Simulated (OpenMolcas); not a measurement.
**A workflow on [NH2]− (SMILES [NH2-])**

We compute a series of 9 runs (HF/3-21G, CASSCF(8,6)/3-21G, CASPT2(8,6)/3-21G, CASPT2[IPEA 0](8,6)/3-21G, SC-NEVPT2(8,6)/3-21G, PC-NEVPT2(8,6)/3-21G, MC-PDFT[tPBE](8,6)/3-21G, MRCI(8,6)/3-21G, and more) of [NH2]−. 

The results are computed with OpenMolcas 26.06.

### Step 1. The structure to begin with

The species is [NH2]− (3 atoms), meant as a singlet with charge -1. As SMILES, `[NH2-]`. The N1–H3 distance was set to 2.569 Å, away from the relaxed value. At this shape a bond of the SMILES string is far longer than usual.

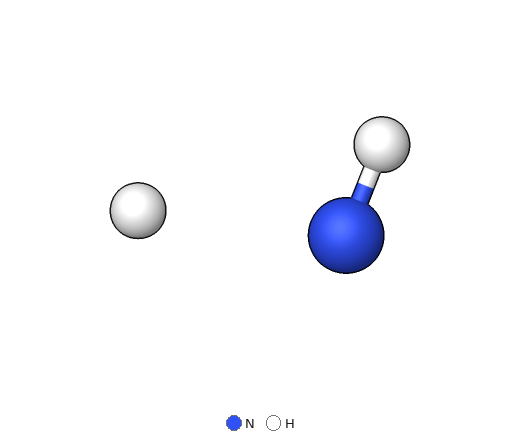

Viewed from a chosen angle; nitrogen blue, hydrogen white.

### Step 2. A single-point energy at HF/3-21G (run 1)

struct.xyz reads:

```xyz
3

N      1.557037     0.389794     0.908792
H      1.340337     1.393994     0.896092
H     -0.467700    -0.598200    -0.324700
```

step1.input reads:

```
* H2N Hartree-Fock

&GATEWAY
  BASLIB=$CurrDir
  COORD=struct.xyz
  BASIS=3-21G
  GROUP=NoSym

&SEWARD

&SCF
  CHARGE=-1
  PRORBITALS=1 1
```

The basis set 3-21G is read from a file made from the Basis Set Exchange's data (not shown).

The run is started by

```sh
$ export MOLCAS_MEM=1860
$ pymolcas step1.input > step1.log
```

The program printed:

```text
--- Start Module: gateway ---
[...]
--- Stop Module: gateway /rc=_RC_ALL_IS_WELL_ ---
--- Start Module: seward ---
[...]
      Basis functions           13
--- Stop Module: seward /rc=_RC_ALL_IS_WELL_ ---
--- Start Module: scf ---
[...]
       Convergence after  16 Iterations
[...]
::    Total SCF energy                                -54.9915816617
[...]
      Total spin, S                                     0.0000000000
[...]
      Total electronic charge=   10.000000
      Total            charge=   -1.000000
[...]
      Dipole Moment (debye):
      Origin of the operator (angstrom)=    1.4160    0.3908    0.8304
                   X=  5.7266E+00               Y=  4.6892E+00               Z=  3.6924E+00           Total=  8.2714E+00
      Center of Charge (angstrom)
[...]
--- Stop Module: scf /rc=_RC_ALL_IS_WELL_ ---
[...]
```

Wall time 1.7 s (1 thread of Arm Neoverse V1, shared host); peak memory 0.37 GiB.

### Step 3. A single-point energy at CASSCF(8,6)/3-21G (run 2)

struct.xyz is that of step 2.

step2.input reads:

```
&gateway
baslib
$CurrDir
coord
struct.xyz
basis
3-21G
group
NoSym
&seward
&rasscf
fileorb
$CurrDir/step1.ScfOrb
spin
1
nactel
8 0 0
inactive
1
ras2
6
orblisting
Nothing
```

The basis set 3-21G is read from a file made from the Basis Set Exchange's data (not shown).

The run is started by

```sh
$ export MOLCAS_MEM=1860
$ pymolcas step2.input > step2.log
```

The program printed:

```text
--- Start Module: gateway ---
[...]
--- Stop Module: gateway /rc=_RC_ALL_IS_WELL_ ---
--- Start Module: seward ---
[...]
      Basis functions           13
--- Stop Module: seward /rc=_RC_ALL_IS_WELL_ ---
--- Start Module: rasscf ---
[...]
      Number of active orbitals                  6
[...]
      Spin quantum number                      0.0
[...]
      Active orbitals                            6
[...]
      Number of CSFs                           105
[...]
      Number of root(s) required                 1
[...]
      Convergence after 11 iterations
[...]
      printout of CI-coefficients larger than  0.05 for root  1
      energy=     -55.066693
      conf/sym  111111     Coeff  Weight
             1  222200  -0.91010 0.82829
             3  222020   0.38854 0.15096
            52  202202   0.09992 0.00998
      Natural orbitals and occupation numbers for root  1
      sym 1:   1.994929   1.972056   1.995451   1.689141   0.318767   0.029657
      ************************************************************************************************************************
      *                                                    Final results                                                     *
[...]
::    RASSCF root number  1 Total energy:    -55.06669276
[...]
      Total electronic charge=   10.000000
      Total            charge=   -1.000000
[...]
      Dipole Moment (debye):
      Origin of the operator (angstrom)=    1.4160    0.3908    0.8304
                   X=  1.3090E+00               Y=  1.8689E+00               Z=  9.2970E-01           Total=  2.4639E+00
      Center of Charge (angstrom)
[...]
--- Stop Module: rasscf /rc=_RC_ALL_IS_WELL_ ---
[...]
```

It took 1.8 s on 1 thread of Arm Neoverse V1, shared host; peak memory 0.37 GiB.

Runs 3 to 8 aren't shown in full; the table further down has their settings and results.

### Step 4. A single-point energy at MRACPF(8,6)/3-21G (run 9)

struct.xyz is that of step 3.

step9.input reads:

```
>>> EXPORT MOLCAS_PRINT=2

&GATEWAY
  BASLIB=$CurrDir
  COORD=struct.xyz
  BASIS=3-21G
  GROUP=NoSym

&SEWARD

&RASSCF
  FILEORB=$CurrDir/step2.RasOrb
  SPIN=1
  NACTEL=8 0 0
  INACTIVE=1
  RAS2=6
  ORBLISTING=Nothing

&MOTRA
  LUMORB
  FROZEN=1

&GUGA
  ELECTRONS=8
  SPIN=1
  INACTIVE=0
  ACTIVE=6
  CIALL=1

&MRCI
  ACPF
```

The basis set 3-21G is read from a file made from the Basis Set Exchange's data (not shown).

The run is started by

```sh
$ export MOLCAS_MEM=1860
$ pymolcas step9.input > step9.log
```

The program printed:

```text
--- Start Module: gateway ---
[...]
--- Stop Module: gateway /rc=_RC_ALL_IS_WELL_ ---
[...]
      Basis functions           13
[...]
      Number of active orbitals                  6
[...]
      Spin quantum number                      0.0
[...]
      Active orbitals                            6
[...]
      Number of CSFs                           105
[...]
      Number of root(s) required                 1
[...]
      Convergence after  4 iterations
[...]
      printout of CI-coefficients larger than  0.05 for root  1
      energy=     -55.066693
      conf/sym  111111     Coeff  Weight
             1  222200  -0.91010 0.82829
             3  222020   0.38854 0.15096
            52  202202   0.09992 0.00998
      Natural orbitals and occupation numbers for root  1
      sym 1:   1.994929   1.972056   1.995451   1.689141   0.318766   0.029656
      ************************************************************************************************************************
      *                                                    Final results                                                     *
[...]
::    RASSCF root number  1 Total energy:    -55.06669276
[...]
      Dipole Moment (debye):
      Origin of the operator (angstrom)=    1.4160    0.3908    0.8304
                   X=  1.3090E+00               Y=  1.8689E+00               Z=  9.2970E-01           Total=  2.4639E+00
      Center of Charge (angstrom)
[...]
--- Start Module: guga ---
[...]
--- Start Module: mrci ---
[...]
       USE THE DEFAULT ACPF G-VALUE GFAC=  0.25000000000000000
[...]
    MR ACPF CALCULATION.
[...]
            REFERENCE CI ENERGY:   -55.06669276
[...]
        ACPF CORRELATION ENERGY:    -0.06605205
                    ACPF ENERGY:   -55.13274480
[...]
      Total electronic charge=   10.000000
      Total            charge=   -1.000000
[...]
  ACPF State   1     Total energy:    -55.13274480
[...]
```

Wall time 2.1 s (1 thread of Arm Neoverse V1, shared host); peak memory 0.37 GiB.

### Step 5. The series

```csv
run,level,active rule,inactive,energy (Eh),wall time
1,HF/3-21G,–,–,-54.991582,1.7 s
2,"CASSCF(8,6)/3-21G",full valence,1,-55.066693,1.8 s
3,"CASPT2(8,6)/3-21G",full valence,1,-55.125708,1.8 s
4,"CASPT2[IPEA 0](8,6)/3-21G",full valence,1,-55.126557,1.7 s
5,"SC-NEVPT2(8,6)/3-21G",full valence,1,-55.121337,1.8 s
6,"PC-NEVPT2(8,6)/3-21G",full valence,1,-55.122267,1.8 s
7,"MC-PDFT[tPBE](8,6)/3-21G",full valence,1,-55.286675,1.9 s
8,"MRCI(8,6)/3-21G",full valence,1,-55.131681,2 s
9,"MRACPF(8,6)/3-21G",full valence,1,-55.132745,2.1 s
```

### Step 6. Summary of results

```
                              quantity         value
run 9, MRACPF(8,6)/3-21G: total energy  -55.13274 Eh
```

Below the HF energy at the same shape and in the same basis (3-21G): CASSCF(8,6) -75.1 mEh; CASPT2(8,6) -134.1 mEh; CASPT2[IPEA 0](8,6) -135.0 mEh; SC-NEVPT2(8,6) -129.8 mEh; PC-NEVPT2(8,6) -130.7 mEh; MRCI(8,6) -140.1 mEh. Active-space methods hold only the correlation inside their space unless a perturbation or CI step follows. In run 1 the HOMO lies above zero, so the outermost electron may be held by the basis alone. All runs together took 17 s, the longest 2.1 s.
